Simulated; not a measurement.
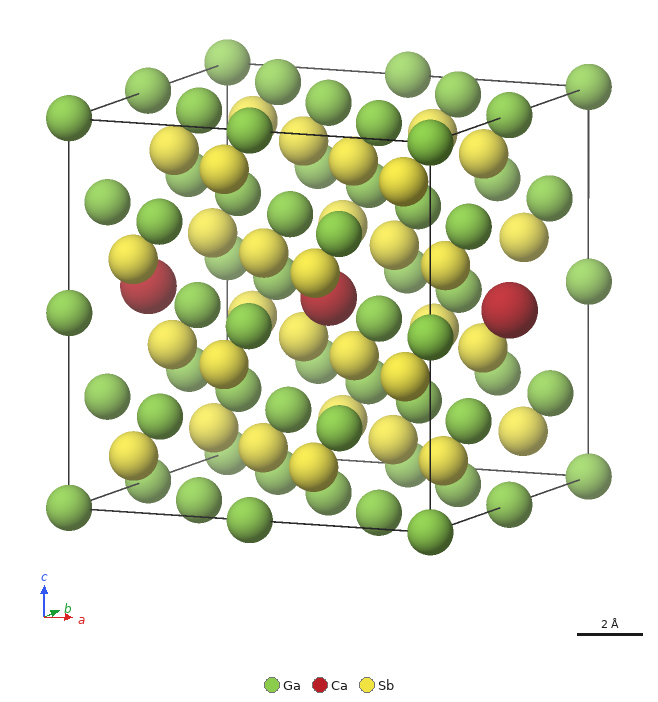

The starting structure (spheres-only view of the cell of the calculation, seen slightly off an axis).

## Geometry relaxation, with input and output: Ga$_{30}$Ca$_{2}$Sb$_{32}$ (part 1 of 3)

Ga$_{30}$Ca$_{2}$Sb$_{32}$ (defect cell, 64 atoms in the cell), computed with DFT, PBEsol, PAW, plane waves.

**Output**
```
Pseudopotentials: kind: paw
Functional definition: PBEsol
  exchange = pbesol_x
  correlation = pbesol_c
Crystal: 64 atoms, lattice volume = 1827.835 Å³
Basis set: ecut = 420 eV, 35729 PW (Γ), exchange–correlation on 180×180×180 points (8 copies of the dense FFT grid, shifted against one another)
Bands: 536, of which v1, the nominal top of the filled ones, is band 445 counted from 1 (444 counted from 0)
Symmetry: 1 space group operations
k-points: 1
Non-local potential: Ga, projectors of the file, l = 0: 2, l = 1: 2, l = 2: 3, l = 3: 1
Non-local potential: Ca, projectors of the file, l = 0: 3, l = 1: 2, l = 2: 2
Non-local potential: Sb, projectors of the file, l = 0: 2, l = 1: 2, l = 2: 2, l = 3: 2
PAW form: soft (Blöchl's): semilocal exchange-correlation on the pseudo side does not see the compensation charge
PAW frozen core: Ga, regenerated for the run's functional, and the local potential with it (the file was generated under x = pbe(κ = 0.804, μ = 0.2195149727645171), c = pbe(β = 0.06672455060314922))
PAW frozen core: Ca, regenerated for the run's functional, and the local potential with it (the file was generated under x = pbe(κ = 0.804, μ = 0.2195149727645171), c = pbe(β = 0.06672455060314922))
PAW frozen core: Sb, regenerated for the run's functional, and the local potential with it (the file was generated under x = pbe(κ = 0.804, μ = 0.2195149727645171), c = pbe(β = 0.06672455060314922))
PAW one-centre angular grid: Ga, 590 points (default); XC on 64 Gauss nodes
PAW one-centre angular grid: Ca, 110 points (default); XC on 64 Gauss nodes
PAW one-centre angular grid: Sb, 590 points (default); XC on 64 Gauss nodes
Initial density: superposition of atomic densities (chi_scale 0.1, normalization cell, long waves kept (reshape's long-wave potential 0.34 eV rms))
Starting moments: Σ|m| = 2 μB on 10 of 64 sites
Initial wavefunctions: pseudopotential atomic-orbital guess
Functional: x = pbesol(κ = 0.804, μ = 0.12345679012345678), c = pbesol(β = 0.046)
SCF iter   1: F=—  HF=-320970.472702 eV  |F-HF|=—  |Δ(HF+E_count)|=         —  Δρ=3.03e-2 (↑2.90e-2 ↓3.03e-2)  dr2=3.61e2  dr2_m=2.63e-1  M=0.242 μB ∫|m|=0.440 μB  β_m=0.30  ethr=3.10e-3  ⟨swp⟩=9.0  Hψ=4732  notcnv=0  defer=64
preconditioner: auto → Resta (q_TF=auto, 2.420 Å⁻¹)  ε∞=3.6  [insulator: Δε(μ)=0.038 eV  Ē_g=12.636 eV  σ=0.010 eV  W_gap=0.74  n_scr=460 (ndim 8)  ℏωp=20.4 eV  f_vac=0.005  D(μ)=23.76/eV (n_scr^D=92)  ε∞_Penn≈3.6]
spin=Collinear: Resta preconditioning applied to the charge; magnetization (m = ρ↑ − ρ↓) channel mixes plain (no charge-response kernel on spin).
SCF iter   2: F=—  HF=-320949.097541 eV  |F-HF|=—  |Δ(HF+E_count)|=    2.14e1  Δρ=1.24e-2 (↑1.24e-2 ↓1.11e-2)  dr2=1.61e1  dr2_m=1.42e-1  M=0.478 μB ∫|m|=0.500 μB  β_m=0.30  ethr=3.10e-3  ⟨swp⟩=3.0  Hψ=2150  notcnv=0  defer=158
preconditioner: auto → Kerker (q_TF=auto, 2.420 Å⁻¹)  [metal: Δε(μ)=0.017 eV  Ē_g=13.515 eV  σ=0.010 eV  W_gap=0.41  n_scr=460 (ndim 8)  ℏωp=20.7 eV  f_vac=0.007  D(μ)=52.74/eV (n_scr^D=364)]
spin=Collinear: Kerker preconditioning applied to the charge; magnetization (m = ρ↑ − ρ↓) channel mixes plain (no charge-response kernel on spin).
SCF iter   3: F=—  HF=-320947.531238 eV  |F-HF|=—  |Δ(HF+E_count)|=    1.57e0  Δρ=9.44e-3 (↑9.44e-3 ↓8.81e-3)  dr2=7.61e0  dr2_m=7.18e-2  M=0.449 μB ∫|m|=0.469 μB  β_m=0.30  ethr=1.81e-3  ⟨swp⟩=3.0  Hψ=1506  notcnv=0  defer=158
SCF iter   4: F=—  HF=-320946.779143 eV  |F-HF|=—  |Δ(HF+E_count)|=   7.52e-1  Δρ=4.79e-3 (↑3.37e-3 ↓4.79e-3)  dr2=4.63e0  dr2_m=3.66e-2  M=0.349 μB ∫|m|=0.374 μB  β_m=0.30  ethr=8.55e-4  ⟨swp⟩=2.5  Hψ=2135  notcnv=0  defer=172
SCF iter   5: F=—  HF=-320946.090419 eV  |F-HF|=—  |Δ(HF+E_count)|=   6.89e-1  Δρ=2.30e-3 (↑1.59e-3 ↓2.30e-3)  dr2=3.71e-1  dr2_m=1.78e-2  M=0.428 μB ∫|m|=0.442 μB  β_m=0.30  ethr=5.20e-4  ⟨swp⟩=4.0  Hψ=1809  notcnv=0  defer=172
SCF iter   6: F=—  HF=-320946.112316 eV  |F-HF|=—  |Δ(HF+E_count)|=   2.19e-2  Δρ=1.40e-3 (↑1.40e-3 ↓1.11e-3)  dr2=4.76e-1  dr2_m=8.84e-3  M=0.438 μB ∫|m|=0.449 μB  β_m=0.30  ethr=4.17e-5  ⟨swp⟩=4.5  Hψ=1834  notcnv=0  defer=172
SCF iter   7: F=—  HF=-320946.075711 eV  |F-HF|=—  |Δ(HF+E_count)|=   3.66e-2  Δρ=7.79e-4 (↑7.79e-4 ↓6.45e-4)  dr2=2.03e-2  dr2_m=4.59e-3  M=0.387 μB ∫|m|=0.399 μB  β_m=0.30  ethr=4.17e-5  ⟨swp⟩=3.0  Hψ=1251  notcnv=0  defer=172
SCF iter   8: F=—  HF=-320946.084796 eV  |F-HF|=—  |Δ(HF+E_count)|=   9.09e-3  Δρ=5.64e-4 (↑5.64e-4 ↓4.20e-4)  dr2=7.10e-3  dr2_m=2.31e-3  M=0.378 μB ∫|m|=0.390 μB  β_m=0.30  ethr=2.29e-6  ⟨swp⟩=2.0  Hψ=1474  notcnv=0  defer=172
Mixer restart at iter 8: flushing history
spin-set hold released at iteration 8 (site moments contracting): the magnetisation degrees of freedom join the quasi-Newton model from the next iteration; the mixer history was flushed
SCF iter   9: F=—  HF=-320946.085119 eV  |F-HF|=—  |Δ(HF+E_count)|=   3.23e-4  Δρ=3.95e-4 (↑3.95e-4 ↓3.10e-4)  dr2=4.52e-3  dr2_m=1.17e-3  M=0.369 μB ∫|m|=0.379 μB  β_m=0.64  ethr=7.97e-7  ⟨swp⟩=2.0  Hψ=1636  notcnv=0  defer=172
SCF iter  10: F=—  HF=-320946.087179 eV  |F-HF|=—  |Δ(HF+E_count)|=   2.06e-3  Δρ=7.32e-5 (↑6.69e-5 ↓7.32e-5)  dr2=1.09e-3  dr2_m=7.43e-6  M=0.330 μB ∫|m|=0.339 μB  β_m=0.82  ethr=5.08e-7  ⟨swp⟩=2.0  Hψ=1800  notcnv=0  defer=172
SCF iter  11: F=—  HF=-320946.087629 eV  |F-HF|=—  |Δ(HF+E_count)|=   4.50e-4  Δρ=3.33e-5 (↑2.94e-5 ↓3.33e-5)  dr2=2.83e-4  dr2_m=3.21e-6  M=0.289 μB ∫|m|=0.297 μB  β_m=0.89  ethr=1.22e-7  ⟨swp⟩=2.0  Hψ=1207  notcnv=0  defer=172
SCF iter  12: F=—  HF=-320946.087695 eV  |F-HF|=—  |Δ(HF+E_count)|=   6.64e-5  Δρ=2.60e-5 (↑2.35e-5 ↓2.60e-5)  dr2=9.93e-5  dr2_m=1.88e-6  M=0.256 μB ∫|m|=0.263 μB  β_m=0.73  ethr=3.18e-8  ⟨swp⟩=2.0  Hψ=1453  notcnv=0  defer=172
SCF iter  13: F=—  HF=-320946.087664 eV  |F-HF|=—  |Δ(HF+E_count)|=   3.16e-5  Δρ=1.33e-5 (↑1.29e-5 ↓1.33e-5)  dr2=2.79e-5  dr2_m=1.69e-6  M=0.232 μB ∫|m|=0.238 μB  β_m=0.87  ethr=1.12e-8  ⟨swp⟩=2.0  Hψ=1455  notcnv=0  defer=172
SCF iter  14: F=—  HF=-320946.087671 eV  |F-HF|=—  |Δ(HF+E_count)|=   7.21e-6  Δρ=9.65e-6 (↑9.65e-6 ↓8.20e-6)  dr2=6.28e-6  dr2_m=1.12e-6  M=0.202 μB ∫|m|=0.207 μB  β_m=0.93  ethr=2.53e-9  ⟨swp⟩=13.0  Hψ=5450  notcnv=0
SCF iter  15: F=—  HF=-320946.087679 eV  |F-HF|=—  |Δ(HF+E_count)|=   8.71e-6  Δρ=7.22e-6 (↑7.22e-6 ↓6.36e-6)  dr2=6.07e-7  dr2_m=7.26e-7  M=0.168 μB ∫|m|=0.172 μB  β_m=0.97  ethr=7.06e-10  ⟨swp⟩=4.0  Hψ=2892  notcnv=0
SCF iter  16: F=—  HF=-320946.087684 eV  |F-HF|=—  |Δ(HF+E_count)|=   4.53e-6  Δρ=5.89e-6 (↑5.89e-6 ↓5.77e-6)  dr2=1.52e-7  dr2_m=5.31e-7  M=0.145 μB ∫|m|=0.148 μB  β_m=0.98  ethr=6.82e-11  ⟨swp⟩=4.0  Hψ=2571  notcnv=0
SCF iter  17: F=—  HF=-320946.087686 eV  |F-HF|=—  |Δ(HF+E_count)|=   2.03e-6  Δρ=5.26e-6 (↑5.26e-6 ↓5.19e-6)  dr2=8.60e-8  dr2_m=4.42e-7  M=0.133 μB ∫|m|=0.136 μB  β_m=0.99  ethr=1.70e-11  ⟨swp⟩=3.0  Hψ=1977  notcnv=0
SCF iter  18: F=—  HF=-320946.087689 eV  |F-HF|=—  |Δ(HF+E_count)|=   3.12e-6  Δρ=4.42e-6 (↑4.31e-6 ↓4.42e-6)  dr2=6.42e-8  dr2_m=3.08e-7  M=0.112 μB ∫|m|=0.115 μB  β_m=1.00  ethr=9.66e-12  ⟨swp⟩=4.0  Hψ=2699  notcnv=0
SCF iter  19: F=-320946.087692 eV  HF=-320946.087692 eV  |F-HF|=2.85e-7  |Δ(HF+E_count)|=   2.99e-6  Δρ=3.41e-6 (↑3.20e-6 ↓3.41e-6)  dr2=4.02e-8  dr2_m=1.80e-7  M=0.086 μB ∫|m|=0.089 μB  ethr=7.22e-12  ⟨swp⟩=4.0  Hψ=2562  notcnv=0
SCF 1 converged in 19 iterations: F = -320946.087692 eV  dr2 = 4.02e-8
relax step   1: F+E_penalty+E_count = -320946.08769242 eV  Δ(F+E_penalty+E_count) = +0.000e0 eV  max|allowed force component| = 2.076e0 eV/Å  Δτ_max = 0.0000 Å  (19 SCF iters, dr2 threshold 2.25e-5 eV, accepted)
Initial density: handed on by an earlier stage of this run
Starting moments: Σ|m| = 2 μB on 10 of 64 sites; this step starts from the density that it was given
Initial wavefunctions: those handed on with the density
preconditioner: auto → Kerker (q_TF=auto, 2.420 Å⁻¹)  [metal: Δε(μ)=0.020 eV  Ē_g=13.692 eV  σ=0.010 eV  W_gap=0.46  n_scr=460 (ndim 8)  ℏωp=20.7 eV  f_vac=0.068  D(μ)=77.77/eV (n_scr^D=690)]
spin=Collinear: Kerker preconditioning applied to the charge; magnetization (m = ρ↑ − ρ↓) channel mixes plain (no charge-response kernel on spin).
the starting moments were not kept: the SCF closed with an absolute magnetisation of 4.1e-2 μB, where they sum to 2 μB in size (10 sites). That is at most 0.1 of that sum. Measured as dr2_m measures the in/out step, that magnetisation stands 7.1e-6 eV from none, at or under the dr2_threshold of 1.0e-4 eV: it is no larger than a step whose dr2_m would equal this threshold.
relax step   2: F+E_penalty+E_count = -320948.51726036 eV  Δ(F+E_penalty+E_count) = -2.430e0 eV  max|allowed force component| = 6.128e-1 eV/Å  Δτ_max = 0.1950 Å  (8 SCF iters, dr2 threshold 1.00e-4 eV, accepted)
preconditioner: auto → Resta (q_TF=auto, 2.420 Å⁻¹)  ε∞=3.3  [insulator: Δε(μ)=0.024 eV  Ē_g=13.701 eV  σ=0.010 eV  W_gap=0.54  n_scr=460 (ndim 8)  ℏωp=20.7 eV  f_vac=0.070  D(μ)=70.04/eV (n_scr^D=586)  ε∞_Penn≈3.3]
spin=Collinear: Resta preconditioning applied to the charge; magnetization (m = ρ↑ − ρ↓) channel mixes plain (no charge-response kernel on spin).
the starting moments were not kept: the SCF closed with an absolute magnetisation of 2.6e-3 μB, where they sum to 2 μB in size (10 sites). That is at most 0.1 of that sum. Measured as dr2_m measures the in/out step, that magnetisation stands 4.3e-8 eV from none, at or under the dr2_threshold of 2.3e-5 eV: it is no larger than a step whose dr2_m would equal this threshold.
relax step   3: F+E_penalty+E_count = -320949.06174776 eV  Δ(F+E_penalty+E_count) = -5.445e-1 eV  max|allowed force component| = 1.101e-1 eV/Å  Δτ_max = 0.1643 Å  (8 SCF iters, dr2 threshold 2.35e-5 eV, accepted)
preconditioner: auto → Resta (q_TF=auto, 2.420 Å⁻¹)  ε∞=3.3  [insulator: Δε(μ)=0.045 eV  Ē_g=13.445 eV  σ=0.010 eV  W_gap=0.81  n_scr=460 (ndim 8)  ℏωp=20.4 eV  f_vac=0.069  D(μ)=34.03/eV (n_scr^D=178)  ε∞_Penn≈3.3]
spin=Collinear: Resta preconditioning applied to the charge; magnetization (m = ρ↑ − ρ↓) channel mixes plain (no charge-response kernel on spin).
the starting moments were not kept: the SCF closed with an absolute magnetisation of 2.3e-4 μB, where they sum to 2 μB in size (10 sites). That is at most 0.1 of that sum. Measured as dr2_m measures the in/out step, that magnetisation stands 3.3e-10 eV from none, at or under the dr2_threshold of 1.0e-7 eV: it is no larger than a step whose dr2_m would equal this threshold.
relax step   4: F+E_penalty+E_count = -320949.15485079 eV  Δ(F+E_penalty+E_count) = -9.310e-2 eV  max|allowed force component| = 1.088e-1 eV/Å  Δτ_max = 0.1498 Å  (11 SCF iters, accepted)
preconditioner: auto → Resta (q_TF=auto, 2.420 Å⁻¹)  ε∞=3.3  [insulator: Δε(μ)=0.075 eV  Ē_g=13.426 eV  σ=0.010 eV  W_gap=0.95  n_scr=460 (ndim 8)  ℏωp=20.4 eV  f_vac=0.068  D(μ)=8.92/eV (n_scr^D=26)  ε∞_Penn≈3.3]
spin=Collinear: Resta preconditioning applied to the charge; magnetization (m = ρ↑ − ρ↓) channel mixes plain (no charge-response kernel on spin).
the starting moments were not kept: the SCF closed with an absolute magnetisation of 4.4e-5 μB, where they sum to 2 μB in size (10 sites). That is at most 0.1 of that sum. Measured as dr2_m measures the in/out step, that magnetisation stands 2.4e-11 eV from none, at or under the dr2_threshold of 1.0e-7 eV: it is no larger than a step whose dr2_m would equal this threshold.
relax step   5: F+E_penalty+E_count = -320949.26825135 eV  Δ(F+E_penalty+E_count) = -1.134e-1 eV  max|allowed force component| = 1.676e-1 eV/Å  Δτ_max = 0.1968 Å  (11 SCF iters, accepted)
preconditioner: auto → Resta (q_TF=auto, 2.420 Å⁻¹)  ε∞=3.3  [insulator: Δε(μ)=0.098 eV  Ē_g=13.405 eV  σ=0.010 eV  W_gap=0.99  n_scr=460 (ndim 8)  ℏωp=20.4 eV  f_vac=0.066  D(μ)=2.95/eV (n_scr^D=6)  ε∞_Penn≈3.3]
spin=Collinear: Resta preconditioning applied to the charge; magnetization (m = ρ↑ − ρ↓) channel mixes plain (no charge-response kernel on spin).
the starting moments were not kept: the SCF closed with an absolute magnetisation of 3.5e-4 μB, where they sum to 2 μB in size (10 sites). That is at most 0.1 of that sum. Measured as dr2_m measures the in/out step, that magnetisation stands 1.1e-9 eV from none, at or under the dr2_threshold of 2.7e-5 eV: it is no larger than a step whose dr2_m would equal this threshold.
relax step   6: F+E_penalty+E_count = -320949.38711129 eV  Δ(F+E_penalty+E_count) = -1.189e-1 eV  max|allowed force component| = 1.587e-1 eV/Å  Δτ_max = 0.1950 Å  (7 SCF iters, dr2 threshold 2.74e-5 eV, accepted)
preconditioner: auto → Resta (q_TF=auto, 2.420 Å⁻¹)  ε∞=3.3  [insulator: Δε(μ)=0.092 eV  Ē_g=13.378 eV  σ=0.010 eV  W_gap=0.98  n_scr=460 (ndim 8)  ℏωp=20.4 eV  f_vac=0.064  D(μ)=3.96/eV (n_scr^D=6)  ε∞_Penn≈3.3]
spin=Collinear: Resta preconditioning applied to the charge; magnetization (m = ρ↑ − ρ↓) channel mixes plain (no charge-response kernel on spin).
the starting moments were not kept: the SCF closed with an absolute magnetisation of 4.1e-4 μB, where they sum to 2 μB in size (10 sites). That is at most 0.1 of that sum. Measured as dr2_m measures the in/out step, that magnetisation stands 2.2e-9 eV from none, at or under the dr2_threshold of 2.3e-5 eV: it is no larger than a step whose dr2_m would equal this threshold.
relax step   7: F+E_penalty+E_count = -320949.46108400 eV  Δ(F+E_penalty+E_count) = -7.397e-2 eV  max|allowed force component| = 1.568e-1 eV/Å  Δτ_max = 0.1964 Å  (8 SCF iters, dr2 threshold 2.26e-5 eV, accepted)
preconditioner: auto → Resta (q_TF=auto, 2.420 Å⁻¹)  ε∞=3.3  [insulator: Δε(μ)=0.124 eV  Ē_g=13.379 eV  σ=0.010 eV  W_gap=1.00  n_scr=460 (ndim 8)  ℏωp=20.4 eV  f_vac=0.064  D(μ)=0.88/eV (n_scr^D=0)  ε∞_Penn≈3.3]
spin=Collinear: Resta preconditioning applied to the charge; magnetization (m = ρ↑ − ρ↓) channel mixes plain (no charge-response kernel on spin).
the starting moments were not kept: the SCF closed with an absolute magnetisation of 4.0e-4 μB, where they sum to 2 μB in size (10 sites). That is at most 0.1 of that sum. Measured as dr2_m measures the in/out step, that magnetisation stands 2.1e-9 eV from none, at or under the dr2_threshold of 2.2e-5 eV: it is no larger than a step whose dr2_m would equal this threshold.
relax step   8: F+E_penalty+E_count = -320949.48752972 eV  Δ(F+E_penalty+E_count) = -2.645e-2 eV  max|allowed force component| = 1.282e-1 eV/Å  Δτ_max = 0.0743 Å  (7 SCF iters, dr2 threshold 2.20e-5 eV, accepted)
preconditioner: auto → Resta (q_TF=auto, 2.420 Å⁻¹)  ε∞=3.3  [insulator: Δε(μ)=0.148 eV  Ē_g=13.357 eV  σ=0.010 eV  W_gap=1.00  n_scr=460 (ndim 8)  ℏωp=20.4 eV  f_vac=0.064  D(μ)=0.29/eV (n_scr^D=0)  ε∞_Penn≈3.3]
spin=Collinear: Resta preconditioning applied to the charge; magnetization (m = ρ↑ − ρ↓) channel mixes plain (no charge-response kernel on spin).
the starting moments were not kept: the SCF closed with an absolute magnetisation of 2.1e-4 μB, where they sum to 2 μB in size (10 sites). That is at most 0.1 of that sum. Measured as dr2_m measures the in/out step, that magnetisation stands 6.2e-10 eV from none, at or under the dr2_threshold of 1.1e-5 eV: it is no larger than a step whose dr2_m would equal this threshold.
relax step   9: F+E_penalty+E_count = -320949.53610121 eV  Δ(F+E_penalty+E_count) = -4.857e-2 eV  max|allowed force component| = 7.474e-2 eV/Å  Δτ_max = 0.1983 Å  (8 SCF iters, dr2 threshold 1.10e-5 eV, accepted)
preconditioner: auto → Resta (q_TF=auto, 2.420 Å⁻¹)  ε∞=3.3  [insulator: Δε(μ)=0.170 eV  Ē_g=13.350 eV  σ=0.010 eV  W_gap=1.00  n_scr=460 (ndim 8)  ℏωp=20.4 eV  f_vac=0.063  D(μ)=0.08/eV (n_scr^D=0)  ε∞_Penn≈3.3]
spin=Collinear: Resta preconditioning applied to the charge; magnetization (m = ρ↑ − ρ↓) channel mixes plain (no charge-response kernel on spin).
the starting moments were not kept: the SCF closed with an absolute magnetisation of 6.9e-5 μB, where they sum to 2 μB in size (10 sites). That is at most 0.1 of that sum. Measured as dr2_m measures the in/out step, that magnetisation stands 7.5e-11 eV from none, at or under the dr2_threshold of 1.9e-6 eV: it is no larger than a step whose dr2_m would equal this threshold.
relax step  10: F+E_penalty+E_count = -320949.58529009 eV  Δ(F+E_penalty+E_count) = -4.919e-2 eV  max|allowed force component| = 1.055e-1 eV/Å  Δτ_max = 0.1945 Å  (9 SCF iters, dr2 threshold 1.90e-6 eV, accepted)
preconditioner: auto → Resta (q_TF=auto, 2.420 Å⁻¹)  ε∞=3.3  [insulator: Δε(μ)=0.177 eV  Ē_g=13.346 eV  σ=0.010 eV  W_gap=1.00  n_scr=460 (ndim 8)  ℏωp=20.4 eV  f_vac=0.062  D(μ)=0.06/eV (n_scr^D=0)  ε∞_Penn≈3.3]
spin=Collinear: Resta preconditioning applied to the charge; magnetization (m = ρ↑ − ρ↓) channel mixes plain (no charge-response kernel on spin).
the starting moments were not kept: the SCF closed with an absolute magnetisation of 1.9e-4 μB, where they sum to 2 μB in size (10 sites). That is at most 0.1 of that sum. Measured as dr2_m measures the in/out step, that magnetisation stands 2.7e-10 eV from none, at or under the dr2_threshold of 3.8e-6 eV: it is no larger than a step whose dr2_m would equal this threshold.
```

The PBEsol relaxation behind this (64 atoms in its input) took 78 s of wall time on one NVIDIA H100 GPU, with 11 threads of AMD EPYC 7R13. The command was `dft run in.yaml --threads 11 --pin off --max-ram 161500MiB --runs-dir r --events-out ev --progress --plain --backend cuda --devices 0, --max-vram 75GiB`. The host was shared, so the time is rough. The program was a development build.
